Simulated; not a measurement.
# CoSn3: magnetic states

The task, for CoSn3: sweep the held total moment.

Computed with an electronic-structure code (DFT PBEsol, scalar-relativistic, plane waves, PAW, unless a step's input says otherwise).

## 1. The system as given

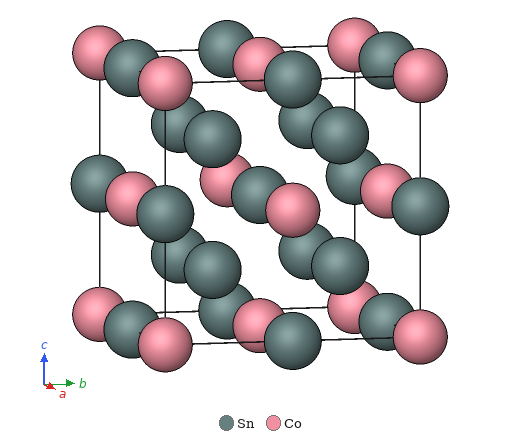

Start, viewed slightly off an axis; tin teal, cobalt pink. Atoms on the faces are drawn again on the opposite ones. The cell drawn here is the conventional one.

Coordinates:

```
Sn Co
1.0
     0.00000    3.47931    3.47931
     3.47931    0.00000    3.47931
     3.47931    3.47931    0.00000
Sn Co
3 1
Direct
  0.25000 0.25000 0.25000
  0.75000 0.75000 0.75000
  0.50000 0.50000 0.50000
  0.00000 0.00000 0.00000
```

It is the result of an earlier relaxation at this level (volume 21.06 Å³/atom; gap on the mesh: none (metal), site moments up to 1.0 μB).

This is a hypothetical structure, made by putting the elements on a prototype's sites.

## 2. Held total moment: 0 μB

Contents of input.yaml:

```yaml
crystal:
  lattice:
    - [0.0, 3.479305132, 3.479305132]
    - [3.479305132, 0.0, 3.479305132]
    - [3.479305132, 3.479305132, 0.0]
  atoms:
    - { symbol: Sn, position: [0.25, 0.25, 0.25] }
    - { symbol: Sn, position: [0.75, 0.75, 0.75] }
    - { symbol: Sn, position: [0.5, 0.5, 0.5] }
    - { symbol: Co, position: [0.0, 0.0, 0.0] }
basis:
  ecutwfc: 420
kpoints:
  mp_grid: { grid: [10, 10, 10] }
hamiltonian:
  xc: pbesol
scf:
  occupations: { method: gaussian, width: 0.1 }
  lower_state_search: "off"
output:
  forces: true
  stress: true
  eigenvalues: true
magnetization:
  spin_polarized: true
  initial_magnetization: 0.0
  spin_locking: { lock_magnetization: hard }
```

Started as:

```console
dft run input.yaml --threads 1 --pin off --max-ram 2560MiB --backend cpu --events-out ev --progress --plain --runs-dir out
```

Standard output (excerpt; [...] marks lines left out):

```text
Warning: output.stress: scf.convergence.dr2_threshold = 1e-7 eV (the SCF's general default) is looser than the 4e-10 eV advised for a printed stress (1e-10 eV for each atom of the cell: 4). What an SCF threshold leaves in a stress goes as its square root, and in the free energy as the [...]
Warning: RAYON_NUM_THREADS=1 ignored (pool sized by the plan → 1); use --threads N
[...]
Pseudopotentials: kind: paw
Pseudopotential: Sn, paw, valence charge 14, recommended cutoff 420 eV (normal), Sn.paw
Pseudopotential: Co, paw, valence charge 17, recommended cutoff 420 eV (normal), Co.paw
Functional definition: PBEsol
[...]
Crystal: 4 atoms, lattice volume = 84.238 Å³
Basis set: ecut = 420 eV, 1639 PW (Γ), exchange–correlation on 72×72×72 points (8 copies of the dense FFT grid, shifted against one another)
Bands: 36, of which v1, the nominal top of the filled ones, is band 30 counted from 1 (29 counted from 0)
Symmetry: 48 space group operations
Space group: Fm-3m (ITA 225), of the structure as read, at distance tolerance 4.4e-5 Å
k-points: 47 of 1000
[...]
SCF iter   1: F=—  HF=-22945.227329 eV  |F-HF|=—  |Δ(HF+E_count)|=         —  Δρ=1.19e-1 (↑1.19e-1 ↓1.19e-1)  dr2=4.75e1  dr2_m=0.00e0  M=0.000 μB ∫|m|=0.000 μB  β_m=0.30  ethr=3.10e-3  ⟨swp⟩=6.5  Hψ=6755  notcnv=0
[...]
spin=Collinear: Resta preconditioning applied to the charge; magnetization (m = ρ↑ − ρ↓) channel mixes plain (no charge-response kernel on spin).
[...]
spin=Collinear: Kerker preconditioning applied to the charge; magnetization (m = ρ↑ − ρ↓) channel mixes plain (no charge-response kernel on spin).
[...]
SCF iter  14: F=-22940.564887 eV  HF=-22940.564887 eV  |F-HF|=2.99e-9  |Δ(HF+E_count)|=  8.73e-10  Δρ=1.06e-6 (↑1.06e-6 ↓1.06e-6)  dr2=3.11e-9  dr2_m=0.00e0  M=0.000 μB ∫|m|=0.000 μB  ethr=3.13e-11  ⟨swp⟩=2.0  Hψ=4028  notcnv=0
[...]
SCF converged after 14 iterations
Stability checked in part: among states of this total moment the steps that led to this state did not find it unstable. No probe was made; neither looks for a lower state of another moment (fixed_total_moment; see scf.lower_state_search)
an eigenvalue changed by more than its tolerance at an iteration that met the thresholds in force, so the SCF went on 1 time: the last check found none over its tolerance
Magnetization: 0.0000 μB (29.5000 up, 29.5000 down)
Absolute magnetization: 0.0000 μB (∫|ρ↑−ρ↓|)
Spin contamination: 0.0000 ħ² per cell (⟨S²⟩ above its minimum at these occupations)
Per-site moments (μB) at R_I (Å): [(0.0, 1.2429312356296975), (0.0, 1.2429312356296973), (0.0, 1.2429312356296973), (0.0, 1.2429312356296973)]
Free energy (F): -22940.564887 eV
[...]
E sigma→0 (E₀):  -22940.557003 eV
Entropy (-TS):   -0.015768 eV (-3.942 meV/atom)
Fermi energy:    13.062829 (↑ 13.062829, ↓ 13.062829) eV
[...]
--- Forces (eV/Å), atoms counted from 1 ---
  atom   1  Sn     0.00000000    -0.00000000     0.00000000
  atom   2  Sn     0.00000000    -0.00000000     0.00000000
  atom   3  Sn     0.00000000    -0.00000000    -0.00000000
  atom   4  Co    -0.00000000     0.00000000    -0.00000000
[...]
--- Stress (GPa, compression-positive) ---
       -0.750954       0.000000      -0.000000
       -0.000000      -0.750954      -0.000000
       -0.000000      -0.000000      -0.750954
  P = ⅓ Tr σ = -0.7510 GPa (-7.510 kbar)
--- Band table (eV; the first three rows and the last of 94) ---
[...]
```

It took 12 s on 1 thread of Arm Neoverse V2, shared host; peak memory 0.48 GiB.

This run gives -5735.1393 eV/atom at zero smearing, pressure -0.75 GPa and no gap on the mesh. The log warns that no starting moments were given.

## 3. Held total moment set to 0.38 μB

Changes to input.yaml since step 2:

```diff
@@ -25,3 +25,3 @@
   spin_polarized: true
-  initial_magnetization: 0.0
+  initial_magnetization: 0.38
   spin_locking: { lock_magnetization: hard }
```

Started as:

```console
dft run input.yaml --threads 1 --pin off --max-ram 2560MiB --backend cpu --events-out ev --progress --plain --runs-dir out
```

Standard output (excerpt; [...] marks lines left out):

```text
[...]
SCF converged after 17 iterations
Stability checked in part: among states of this total moment the steps that led to this state did not find it unstable. No probe was made; neither looks for a lower state of another moment (fixed_total_moment; see scf.lower_state_search)
an eigenvalue changed by more than its tolerance at an iteration that met the thresholds in force, so the SCF went on 1 time: the last check found none over its tolerance
Magnetization: 0.3800 μB (29.6900 up, 29.3100 down)
Absolute magnetization: 0.7571 μB (∫|ρ↑−ρ↓|, with the PAW one-centre terms)
Spin contamination: 0.0567 ħ² per cell (⟨S²⟩ above its minimum at these occupations)
Per-site moments (μB) at R_I (Å): [(-0.027404153142092363, 1.2429312356296975), (-0.02740415314209242, 1.2429312356296973), (-0.014817120463566634, 1.2429312356296973), (0.5626725379328891, 1.2429312356296973)]
Free energy (F): -22940.574511 eV
[...]
E sigma→0 (E₀):  -22940.567320 eV
Entropy (-TS):   -0.014382 eV (-3.596 meV/atom)
Fermi energy:    13.057415 (↑ 13.016495, ↓ 13.098335) eV
[...]
--- Forces (eV/Å), atoms counted from 1 ---
  atom   1  Sn    -0.00000000     0.00000000     0.00000000
  atom   2  Sn     0.00000000    -0.00000000    -0.00000000
  atom   3  Sn     0.00000000    -0.00000000    -0.00000000
  atom   4  Co    -0.00000000     0.00000000    -0.00000000
[...]
--- Stress (GPa, compression-positive) ---
       -0.529265       0.000000      -0.000000
        0.000000      -0.529265      -0.000000
        0.000000      -0.000000      -0.529265
  P = ⅓ Tr σ = -0.5293 GPa (-5.293 kbar)
--- Band table (eV; the first three rows and the last of 94) ---
[...]
```

It took 27 s on 1 thread of Arm Neoverse V2, shared host; peak memory 0.5 GiB.

This run gives -5735.1418 eV/atom at zero smearing, pressure -0.53 GPa and no gap on the mesh. Site moments in spheres: Co +0.56 μB; cell moment 0.38 μB.

## 4. Held total moment set to 0.75 μB

Changes to input.yaml since step 3:

```diff
@@ -25,3 +25,3 @@
   spin_polarized: true
-  initial_magnetization: 0.38
+  initial_magnetization: 0.75
   spin_locking: { lock_magnetization: hard }
```

Started as:

```console
dft run input.yaml --threads 1 --pin off --max-ram 2560MiB --backend cpu --events-out ev --progress --plain --runs-dir out
```

Standard output (excerpt; [...] marks lines left out):

```text
Warning: output.stress: scf.convergence.dr2_threshold = 1e-7 eV (the SCF's general default) is looser than the 4e-10 eV advised for a printed stress (1e-10 eV for each atom of the cell: 4). What an SCF threshold leaves in a stress goes as its square root, and in the free energy as the [...]
Warning: RAYON_NUM_THREADS=1 ignored (pool sized by the plan → 1); use --threads N
[...]
[... 4 set-up lines as earlier in the session ...]
[...]
Crystal: 4 atoms, lattice volume = 84.238 Å³
Basis set: ecut = 420 eV, 1639 PW (Γ), exchange–correlation on 72×72×72 points (8 copies of the dense FFT grid, shifted against one another)
Bands: 36, of which v1, the nominal top of the filled ones, is band 30 counted from 1 (29 counted from 0)
[... 2 set-up lines as earlier in the session ...]
[...]
Magnetization: 0.7500 μB (29.8750 up, 29.1250 down)
Absolute magnetization: 1.1878 μB (∫|ρ↑−ρ↓|, with the PAW one-centre terms)
Spin contamination: 0.1012 ħ² per cell (⟨S²⟩ above its minimum at these occupations)
Per-site moments (μB) at R_I (Å): [(-0.030262737685326894, 1.2429312356296975), (-0.030262737685326665, 1.2429312356296973), (-0.007890016306634249, 1.2429312356296973), (0.9599889939845822, 1.2429312356296973)]
Free energy (F): -22940.585474 eV
[...]
E sigma→0 (E₀):  -22940.578926 eV
Entropy (-TS):   -0.013096 eV (-3.274 meV/atom)
Fermi energy:    13.043798 (↑ 13.038906, ↓ 13.048690) eV
[...]
--- Forces (eV/Å), atoms counted from 1 ---
  atom   1  Sn     0.00000000     0.00000000    -0.00000000
  atom   2  Sn    -0.00000000    -0.00000000     0.00000000
  atom   3  Sn     0.00000000    -0.00000000     0.00000000
  atom   4  Co    -0.00000000     0.00000000     0.00000000
[...]
--- Stress (GPa, compression-positive) ---
       -0.033463       0.000000      -0.000000
        0.000000      -0.033463      -0.000000
        0.000000       0.000000      -0.033463
  P = ⅓ Tr σ = -0.0335 GPa (-0.335 kbar)
--- Band table (eV; the first three rows and the last of 94) ---
[...]
```

Run time: 27 s. Hardware: 1 thread of Arm Neoverse V2, shared host; peak memory 0.5 GiB.

This run gives -5735.1447 eV/atom at zero smearing, pressure -0.03 GPa and no gap on the mesh. Site moments in spheres: Co +0.96 μB; cell moment 0.75 μB.

## 5. Held total moment set to 1.12 μB

Changes to input.yaml since step 4:

```diff
@@ -25,3 +25,3 @@
   spin_polarized: true
-  initial_magnetization: 0.75
+  initial_magnetization: 1.12
   spin_locking: { lock_magnetization: hard }
```

Started as:

```console
dft run input.yaml --threads 1 --pin off --max-ram 2560MiB --backend cpu --events-out ev --progress --plain --runs-dir out
```

Standard output (excerpt; [...] marks lines left out):

```text
Warning: output.stress: scf.convergence.dr2_threshold = 1e-7 eV (the SCF's general default) is looser than the 4e-10 eV advised for a printed stress (1e-10 eV for each atom of the cell: 4). What an SCF threshold leaves in a stress goes as its square root, and in the free energy as the [...]
Warning: RAYON_NUM_THREADS=1 ignored (pool sized by the plan → 1); use --threads N
[...]
[... 4 set-up lines as earlier in the session ...]
[...]
Crystal: 4 atoms, lattice volume = 84.238 Å³
Basis set: ecut = 420 eV, 1639 PW (Γ), exchange–correlation on 72×72×72 points (8 copies of the dense FFT grid, shifted against one another)
Bands: 37, of which v1, the nominal top of the filled ones, is band 30 counted from 1 (29 counted from 0)
[... 2 set-up lines as earlier in the session ...]
[...]
Magnetization: 1.1200 μB (30.0600 up, 28.9400 down)
Absolute magnetization: 1.4357 μB (∫|ρ↑−ρ↓|, with the PAW one-centre terms)
Spin contamination: 0.1155 ħ² per cell (⟨S²⟩ above its minimum at these occupations)
Per-site moments (μB) at R_I (Å): [(-0.014680609037761755, 1.2429312356296975), (-0.014680609037761796, 1.2429312356296973), (0.013343320445844227, 1.2429312356296973), (1.2402396514437681, 1.2429312356296973)]
Free energy (F): -22940.573185 eV
[...]
E sigma→0 (E₀):  -22940.565084 eV
Entropy (-TS):   -0.016201 eV (-4.050 meV/atom)
Fermi energy:    13.048592 (↑ 13.120529, ↓ 12.976655) eV
[...]
--- Forces (eV/Å), atoms counted from 1 ---
  atom   1  Sn    -0.00000000     0.00000000     0.00000000
  atom   2  Sn    -0.00000000    -0.00000000    -0.00000000
  atom   3  Sn     0.00000000    -0.00000000    -0.00000000
  atom   4  Co    -0.00000000     0.00000000     0.00000000
[...]
--- Stress (GPa, compression-positive) ---
        0.443650      -0.000000       0.000000
        0.000000       0.443650       0.000000
       -0.000000       0.000000       0.443650
  P = ⅓ Tr σ = 0.4437 GPa (4.437 kbar)
--- Band table (eV; the first three rows and the last of 94) ---
[...]
```

Wall time 27 s (1 thread of Arm Neoverse V2, shared host); peak memory 0.5 GiB.

Result: -5735.1413 eV/atom at zero smearing, pressure 0.44 GPa and no gap on the mesh. Site moments in spheres: Co +1.24 μB; cell moment 1.12 μB.

[end of part 1 of 2]
